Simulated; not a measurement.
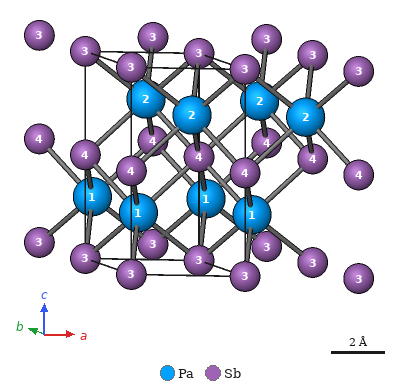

This is the input geometry for a relaxation of crystalline PaSb (built on the antiNiAs type) (coarse preliminary run). Style: ball-and-stick. Shown: the cell of the calculation, repeated 2 × 2 × 1 with one cell outlined, slightly off an axis.

Case: volume 32.172 Å^3/atom.

These are results of an electronic-structure code, DFT PBE, scalar-relativistic, plane waves, PAW, not measurements.

Input file:
```yaml
crystal:
  lattice:
    - [4.3221536477, -0.0186126537, 0.0]
    - [-2.1771958548, 3.7710138385, 0.0]
    - [0.0, 0.0, 7.9151071209]
  atoms:
    - { symbol: Pa, position: [0.3311380472, 0.6655690236, 0.25], spin: 1.16 }
    - { symbol: Pa, position: [0.6688619528, 0.3344309764, 0.75], spin: 1.16 }
    - { symbol: Sb, position: [0.0, 0.0, 0.0] }
    - { symbol: Sb, position: [0.0, 0.0, 0.5] }
basis:
  ecutwfc: 420
  ecutrho_ratio: 4
kpoints:
  mp_grid: { grid: [4, 4, 4] }
hamiltonian:
  xc: pbe
scf:
  occupations: { method: gaussian, width: 0.05 }
output:
  forces: true
  stress: true
  eigenvalues: true
  populations: true
magnetization:
  spin_polarized: true
relax:
  f_tol: 0.04
  max_steps: 40
  cell: { stress_tol: 0.4, fix: [volume] }
```

Launched with:
```bash
dft run input.yaml --threads 2 --pin off --max-ram 3072MiB --backend cpu --events-out ev --progress --plain --runs-dir out
```

**Where does the relaxation end?**

The largest moves relative to the cell, 0.012 Å, are those of Pa1 and Pa2. Pa1 goes along [2 1 0]. Sb stays in place. The drawn cell changes at constant volume: a 4.322 → 4.356 Å (+0.8 %), b 4.354 → 4.348 Å (−0.1 %), c 7.915 → 7.840 Å (−0.9 %), γ 120.2° → 119.9°. The space group stays Cmcm (No. 63). After 1 accepted move (2 points after the start) the energy has fallen by 3.8 meV per cell of the calculation. Largest force component: 0.0023 eV/Å at the start, 0.0079 eV/Å at the end. Pressure: −7.02 GPa at the start and −6.93 GPa at the end. The SCF was repeated once at an unchanged geometry on a basis and grid sized afresh for the cell, which shifted the energy by less than 0.05 meV per cell of the calculation at most. The program noted that the starting moments weren't kept. Cost: 64 s on 2 threads of Arm Neoverse N1, with other jobs on the host, peak memory 0.56 GiB.

The structure at the end:

```
CELL_PARAMETERS angstrom
4.35623 0.00472 0.00000
-2.17403 3.76552 0.00000
0.00000 0.00000 7.84018
ATOMIC_POSITIONS crystal
Pa 0.33438 0.66719 0.25000
Pa 0.66562 0.33281 0.75000
Sb 0.00000 0.00000 0.00000
Sb 0.00000 0.00000 0.50000
```

After the run, drawn alike:

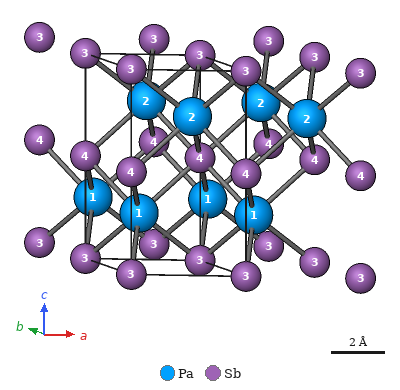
